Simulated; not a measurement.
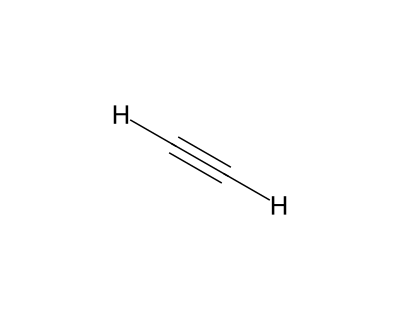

Source: calculation with the program.

A structural formula.

Q: Give its SMILES.

A: C#C

Q: What is the molecular formula?

A: C2H2.

Q: An optimisation with PBE0-D4/def2-TZVP gave a structure of which point group?

A: D∞h.

The PBE0-D4/def2-TZVP relaxation behind this (4 atoms in its input) took 1.3 s (wall time) on 2 threads (processor not recorded). The program was a development build.
